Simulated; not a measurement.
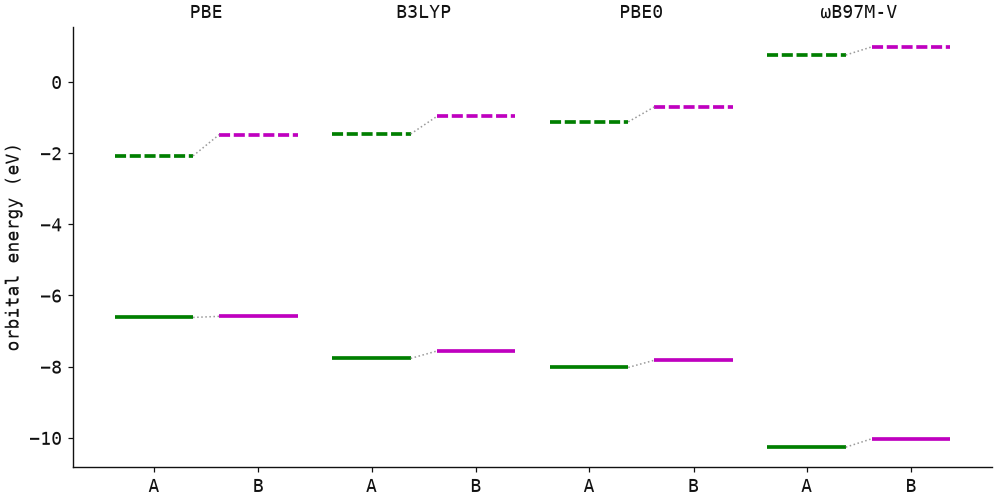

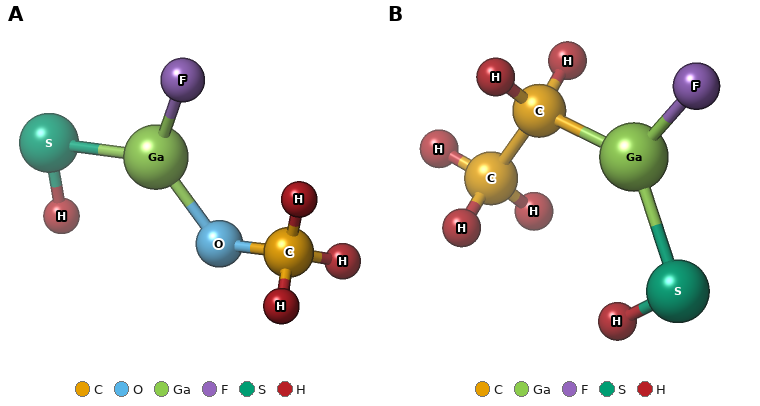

One change: A, CH₄FGaOS (SMILES C[O][Ga]([F])[SH]), becomes B, C₂H₆FGaS (SMILES C[CH2][Ga]([F])[SH]). CH₃O (bound through O) on Ga is replaced by C₂H₅. HOMO (solid) and LUMO (dashed) computed in def2-TZVPP at PBE0-D4/def2-TZVP geometries, both minima by their frequencies, gas phase. Empty levels above zero depend strongly on the basis.

**What does the change do to HOMO and LUMO?**

PBE: the HOMO rises by 0.03 eV, the LUMO rises by 0.60 eV, and the separation goes from 4.54 to 5.11 eV. B3LYP: the HOMO rises by 0.21 eV, the LUMO rises by 0.49 eV, and the separation goes from 6.31 to 6.59 eV. PBE0: the HOMO rises by 0.20 eV, the LUMO rises by 0.42 eV, and the separation goes from 6.90 to 7.12 eV. ωB97M-V: the HOMO rises by 0.24 eV, the LUMO rises by 0.23 eV, and the separation goes from 11.02 to 11.01 eV.

**Do the functionals agree on the effect?**

They agree on the direction for both levels; the HOMO shift lies between 0.03 and 0.24 eV and the LUMO shift between 0.23 and 0.60 eV, while the separations themselves differ by up to 6.5 eV between functionals.

Note: one conformer of each flexible molecule.
